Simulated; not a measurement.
# Au-Os-Os-Au stack of (111) layers: electron–phonon coupling and resistivity, part 2 of 4

Wanted: the electron–phonon coupling λ, α²F(ω) and the phonon-limited resistivity of Au-Os-Os-Au stack of (111) layers, on meshes from cheap to dear.

DFT PBEsol, scalar-relativistic, plane waves, PAW; PAW set soft_1.

So far: The structure; Rough relaxation.

### 3. Relaxing cell and atoms

Lattice constant and positions set the bands and the force constants, so the cell is relaxed first.

The input, input.yaml:

```yaml
crystal:
  lattice:
    - [2.7461267558, 0.0, 0.0]
    - [-1.3730633779, 2.3782155326, 0.0]
    - [0.0, 0.0, 37.0736010072]
  atoms:
    - { symbol: Au, position: [0.0, 0.0, 0.1453991304] }
    - { symbol: Os, position: [0.3333333333, 0.6666666667, 0.2109052839] }
    - { symbol: Os, position: [0.6666666667, 0.3333333333, 0.2648186685] }
    - { symbol: Au, position: [0.0, 0.0, 0.330324822] }
  periodic: [true, true, false]
kpoints:
  mp_grid: { grid: [12, 12, 1] }
hamiltonian:
  xc: pbesol
  pseudopotentials: { kind: paw, paw: { folder: soft_1 }, xc_functional: pbe }
scf:
  occupations: { method: gaussian, width: 0.1 }
output:
  forces: true
  stress: true
  eigenvalues: true
relax:
  adjacent_minimum: "off"
  f_tol: 0.005
  max_steps: 80
  cell: { stress_2d_tol: 0.02 }
```

Run with:

```bash
$ dft run input.yaml --threads 4 --pin off --max-ram 12288MiB --backend cpu --events-out ev --progress --plain --runs-dir out
```

Numbers of over 12 decimals in the logs are rounded to 6 here.

Log:

```text
[the first part of the log is left out]
  E_aug_tail   = 0.004031  (compensation charges beyond the density's cutoff)
  E_ewald      = 202193.562904
  E_core_change = 1.115049  (= ΣΔE_core)
  E_smearing   = -0.012110  (= −TS)
  E_closure    = 0.000000  (closes the sum)
  Σ components = -48520.615094   (vs F -48520.615094, Δ=0.00e0)
--- Forces (eV/Å), atoms counted from 1 ---
  atom   1  Au     0.00000000    -0.00000000     0.00014638
  atom   2  Os     0.00000000     0.00000000    -0.00036442
[...]
P = ½ c Tr σ = -0.0014 N/m
--- Band table (eV; the first three rows and the last of 19) ---
[...]
--- Relaxed structure (5 steps of the walk, 4 accepted, 1 SCFs on fresh bases) ---
[...]
cell:  # Å, volume = 240.7571 Å³
    - [2.738368, 0, 0]
    - [-1.369184, 2.371497, 0]
    - [0, 0, 37.0736010072]
  atoms:
    - { symbol: Au, position: [-7.943626414805937e-19, 0, 0.144604] }
    - { symbol: Os, position: [0.333333, 0.666667, 0.210957] }
    - { symbol: Os, position: [0.666667, 0.333333, 0.264767] }
    - { symbol: Au, position: [7.943626414805934e-19, 0, 0.331120] }
```

Elapsed: 25 s, on 4 threads of Arm Neoverse V1, shared host; peak memory 0.7 GiB.

Relaxation path:

```csv
step,energy less that of the first step (eV),largest force component (eV/Å),volume (Å³)
1,0.0000,0.1886,242.12
2,0.0037,0.1851,239.69
3,-0.0056,0.0400,240.59
4,-0.0056,0.0100,240.80
5,-0.0056,0.0003,240.76
6,-0.0055,0.0004,240.76
```

The log counts 1 steps on a newly chosen plane-wave basis, not all of them marked here; energy and pressure can jump at such steps. Relaxation step 2 was tried and not accepted.

| cell as run | before | after | change |
| --- | --- | --- | --- |
| a (Å) | 2.746 | 2.738 | -0.3 % |
| b (Å) | 2.746 | 2.738 | -0.3 % |

The atoms that moved most (Å, along periodic axes as changes of fractional coordinates times the final cell, across vacuum about the mean position):

| atom | dx | dy | dz | length |
| --- | --- | --- | --- | --- |
| Au4 | 0.000 | 0.000 | 0.029 | 0.029 |
| Au1 | 0.000 | 0.000 | -0.029 | 0.029 |

Final coordinates:

```xyz
4
Lattice="2.7384 0.0000 0.0000 -1.3692 2.3715 0.0000 0.0000 0.0000 37.0736" Properties=species:S:1:pos:R:3
Au    0.0000    0.0000    5.3610
Os    0.0000    1.5810    7.8209
Os    1.3692    0.7905    9.8159
Au    0.0000    0.0000   12.2758
```

The relaxation ends with a largest force component of 3.6e-4 eV/Å.

### 4. Relaxing tightly for phonons

Phonons are second derivatives about the minimum, so the remaining forces must be small: the thresholds are tightened.

input.yaml, the sections that differ from step 3:

```yaml
crystal:
  lattice:
    - [2.7383684359, 0.0, 0.0]
    - [-1.369184218, 2.3714966304, 0.0]
    - [0.0, 0.0, 37.0736010072]
  atoms:
    - { symbol: Au, position: [0.0, 0.0, 0.1446041514] }
    - { symbol: Os, position: [0.3333333333, 0.6666666667, 0.2109565551] }
    - { symbol: Os, position: [0.6666666667, 0.3333333333, 0.2647673973] }
    - { symbol: Au, position: [0.0, 0.0, 0.331119801] }
  periodic: [true, true, false]
scf:
  occupations: { method: methfessel_paxton, width: 0.2 }
relax:
  adjacent_minimum: "off"
  f_tol: 0.001
  max_steps: 60
  cell: { stress_2d_tol: 0.002 }
# kpoints, hamiltonian, output: as in step 3
```

Log:

```text
[the first part of the log is left out]
  E_aug_tail   = 0.004031  (compensation charges beyond the density's cutoff)
  E_ewald      = 202207.494367
  E_core_change = 1.115049  (= ΣΔE_core)
  E_smearing   = 0.003311  (= −TS)
  E_closure    = 0.000000  (closes the sum)
  Σ components = -48520.607051   (vs F -48520.607051, Δ=0.00e0)
--- Forces (eV/Å), atoms counted from 1 ---
  atom   1  Au    -0.00000000     0.00000000    -0.00006861
  atom   2  Os     0.00000000     0.00000000    -0.00006604
[...]
-0.000000       0.000000       0.000000
  P = ½ c Tr σ = 0.0006 N/m
--- Band table (eV; the first three rows and the last of 19) ---
[...]
--- Relaxed structure (4 steps of the walk, 4 accepted, 1 SCFs on fresh bases) ---
[...]
cell:  # Å, volume = 240.7363 Å³
    - [2.738250, 2.8866273963620416e-11, 0]
    - [-1.369125, 2.371394, 0]
    - [0, 0, 37.0736010072]
  atoms:
    - { symbol: Au, position: [0, 0, 0.144601] }
    - { symbol: Os, position: [0.333333, 0.666667, 0.210952] }
    - { symbol: Os, position: [0.666667, 0.333333, 0.264771] }
    - { symbol: Au, position: [0, 0, 0.331123] }
```

Elapsed: 21 s, on 4 threads; peak memory 0.7 GiB.

Little changed from the start: no atom moved by 0.005 Å and no cell edge by 0.1 %.

### 5. Lattice stability: q 2×2×1, k 6×6×1

Couplings are defined for a stable lattice alone, so phonons come first.

The input, input.yaml:

```yaml
crystal:
  lattice:
    - [2.7382497625, 0.0, 0.0]
    - [-1.3691248813, 2.3713938562, 0.0]
    - [0.0, 0.0, 37.0736010072]
  atoms:
    - { symbol: Au, position: [0.0, 0.0, 0.1446010215] }
    - { symbol: Os, position: [0.3333333333, 0.6666666667, 0.2109524776] }
    - { symbol: Os, position: [0.6666666667, 0.3333333333, 0.2647714748] }
    - { symbol: Au, position: [0.0, 0.0, 0.3311229309] }
  periodic: [true, true, false]
kpoints:
  mp_grid: { grid: [6, 6, 1] }
hamiltonian:
  xc: pbesol
  pseudopotentials: { kind: paw, paw: { folder: soft_1 }, xc_functional: pbe }
scf:
  occupations: { method: methfessel_paxton, width: 0.2 }
output:
  eigenvalues: true
phonons:
  method: dfpt
  qmesh: [2, 2, 1]
  temperatures: { t_max: 1000, t_step: 50 }
  qpath:
    path:
      - [0.0, 0.0, 0.0]
      - [0.5, 0.0, 0.0]
      - [0.33333333, 0.33333333, 0.0]
      - [0.0, 0.0, 0.0]
    npoints: 10
```

Log:

```text
Warning: crystal.symmetry: narrowed to the stabiliser of the run's FFT grids — unitary ops 12 → 6. A phonons.method: dfpt run fills in the rows of the dynamical matrix that it does not solve by its symmetry operations, which is exact only for operations that map its FFT grids onto themselves: filled in by any other, the frequencies could depend on the order in which like atoms are typed, or, by more than the grids' own error, on where the crystal sits among the grids' points. Excluded: 6 operations. The run can therefore solve more perturbations, solve them on more k-points, or both, and cost more. [rest of the remark cut]
[...]
Crystal: 4 atoms, lattice volume = 240.736 Å³
Basis set: ecut = 420 eV, 4725 PW (Γ), exchange–correlation on 40×40×500 points (8 copies of the dense FFT grid, shifted against one another)
Bands: 42, of which v1, the nominal top of the filled ones, is band 35 counted from 1 (34 counted from 0)
Symmetry: 12 space group operations
k-points: 7 of 36 (irreducible under 6 space group operations, time reversal used)
[...]
SCF iter   1: F=—  HF=-48524.383316 eV  |F-HF|=—  |Δ(HF+E_count)|=         —  Δρ=6.70e-2  dr2=6.54e1  ethr=3.10e-3  ⟨swp⟩=15.6  Hψ=2315  notcnv=0
[...]
SCF iter  13: F=-48520.435211 eV  HF=-48520.435211 eV  |F-HF|=2.55e-10  |Δ(HF+E_count)|=   1.08e-9  S|Δr|=    0.00e0  Δρ=5.15e-8  dr2=3.50e-12  ethr=1.00e-12  ⟨swp⟩=23.7  Hψ=2844  notcnv=0
SCF 1 converged in 13 iterations: F = -48520.435211 eV  dr2 = 3.50e-12
[...]
phonons: the bands overlap, so this run is a metal and interpolates without the dipole-dipole term. If the crystal is really an insulator or semiconductor, its LO-TO splitting is missing
NSCF: frozen V_eff on 7 k-points
WARN: eigensolver did not converge (k=0): 1 band(s) unlocked after 2 eigensolves, warm-restarted (20 sweeps on the last) at ethr=2.74e-12 eV (storage-precision floor; scheduled 1.00e-12 eV) (lowest unlocked band 41, counted from 0; max residual 8.97e-4 eV among the unlocked bands, 8.97e-4 eV over every band; other slots of this pass that fall short are told together in one closing line; warning suppressed until the next SCF loop or pass starts)
WARN: eigensolver did not converge in 4 slots of this pass, the one above among them; of largest residual over every band (k=0): 1 band(s) unlocked (lowest unlocked band 41, counted from 0; max residual 8.97e-4 eV among the unlocked bands, 8.97e-4 eV over every band); of lowest unlocked band (k=0): band 41
[...]
DFPT response loops at q = (0, 0, 0) (fractional): preconditioner auto → none (partly filled bands, converged f_vac=0.710); β = 0.50; Broyden in place of MSR1
[...]
SCF converged after 13 iterations
Stability not checked: this state was not tested for a lower state beside it, because cold or Methfessel-Paxton smearing, or corrected tetrahedra, fill the levels in a way that the test cannot read (fill_not_monotonic; see scf.lower_state_search)
Free energy (F): -48520.435211 eV
[...]
Internal energy: -48520.429958 eV  (E = F + TS)
E sigma→0 (E₀):  -48520.433898 eV
Entropy (-TS):   -0.005253 eV (-1.313 meV/atom)
Fermi energy:    -5.327260 eV
[...]
--- Band table (eV; the first three rows and the last of 7) ---
  k-point 0: bands = [... 31 lower, -8.0872, -7.8118, -7.8118, -7.8113, -6.7533, -5.5891, -5.5891, -5.5106, ... 3 higher]
  k-point 1: bands = [... 31 lower, -8.4044, -7.8318, -7.8051, -7.3439, -6.6028, -5.5878, -5.5056, -4.4941, ... 3 higher]
  k-point 2: bands = [... 31 lower, -8.0189, -7.6059, -6.9309, -6.1387, -5.2597, -4.2263, -4.1679, -3.4772, ... 3 higher]
  k-point 6: bands = [... 31 lower, -7.6211, -7.0859, -5.2154, -4.2517, -4.2517, -1.3804, -0.6703, -0.1205, ... 3 higher]
--- Phonons (Γ-DFPT): 8 representative perturbations + reference (Σ response iterations 42) ---
  ASR residual: 4.046e-4 → 0.000e0 eV/Å²; symmetrization residual: 1.894e-4 eV/Å²
  The last average, over the group as it would stand without the narrowing to the FFT grids, took up to 4.810e-6 eV/Å² of the zone centre's force constants
  ASR residual per site (eV/Å²): 1.77e-4 4.05e-4 3.94e-4 1.68e-4
  Γ frequencies (cm⁻¹): 0.00 0.00 0.00 25.39 25.39 42.88 42.88 77.46 111.35 137.21 137.21 205.26
--- Phonons (arbitrary-q DFPT): 2 irreducible q on the 2×2×1 mesh ---
  q = [0.0000, 0.0000, 0.0000] (star 1, of the zone-centre solve; hermiticity 2.24e-5, symmetrization 2.65e-11, taken by the last average 2.85e-7): -0.00 -0.00 0.00 25.39 25.39 42.88 42.88 77.46 111.35 137.21 137.21 205.26
  q = [0.0000, -0.5000, 0.0000] (star 3, 12 solved perturbations on 13 of 36 k-point pairs; hermiticity 1.05e-5, symmetrization 1.22e-6, taken by the last average 1.60e-6): 36.06 62.13 63.36 73.47 78.63 98.97 101.05 125.40 171.59 181.14 192.26 195.91
  sum rule: each row above includes the acoustic sum rule's correction from the zone centre's row sums; it moved no ω² by more than (0.76 cm⁻¹)²
  mesh force constants: q→R imaginary residual 8.84e-18; ASR residual 4.046e-4 → 0.000e0 eV/Å²; symmetrization residual 1.421e-14 eV/Å²
  interpolated dispersion: 31 rows × 12 modes
  density of states and harmonic sums: on the 26×26×1 q-mesh, interpolated from the force constants of a 2×2×1 supercell (no non-analytic term)
  largest difference from the sums on the solved wave vectors: F 1.24e-1 eV, S 1.88e-4 and C_V 6.42e-5 eV/K
  zero-point energy: 0.080204 eV/cell   skipped modes (ω ≤ 0): 3   left out of the sums: 3.70e-4 of the cell's modes: C_V's classical limit lies that fraction below 3 k_B per atom; for a crystal, a wire or a layer, F and S can be off by more, and a phonons.interpolated_qmesh denser along its periods is the remedy for the sampling
```

Wall time 2 min (4 threads); peak memory 1.1 GiB; 7.3 min of CPU time.

Numbers from this step:

```
zero point energy                                                              : 0.08020 eV/cell
share of imaginary modes in the plain interpolation between solved wavevectors : 0
highest frequency, solved or plainly interpolated                              : 205.3 cm⁻¹
```

Solved on the 2×2×1 mesh alone; all other wavevectors are interpolated. The phonon branches at the labelled points (cm⁻¹):

```csv
point,branch 1,branch 2,branch 3,branch 4,branch 9,branch 10,branch 11,branch 12
Γ,0,0,0,25,111,137,137,205
M,36,62,63,74,172,181,192,196
K,61,65,67,70,159,159,188,188
Γ,0,0,0,25,111,137,137,205
```

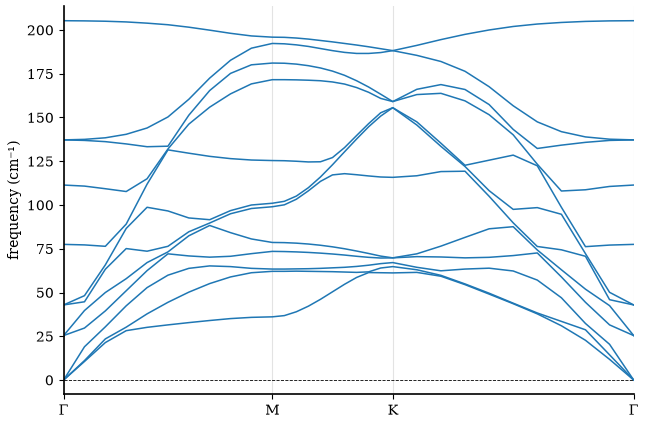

Phonon branches along the path.

Among the solved wavevectors the lowest mode, translations apart, is 25.4 cm⁻¹, so these are real on this k mesh.

[end of part 2 of 4]

[Logs are printed without paths, hosts, clocks, repeated set-up lines and the standing remarks that a program may print on its own settings, such as how far it seeks lower states.]

[Hosts, paths, dates, database ids (printed as entryN), source tags and the programs' standing remarks are cut or masked in the printed files.]
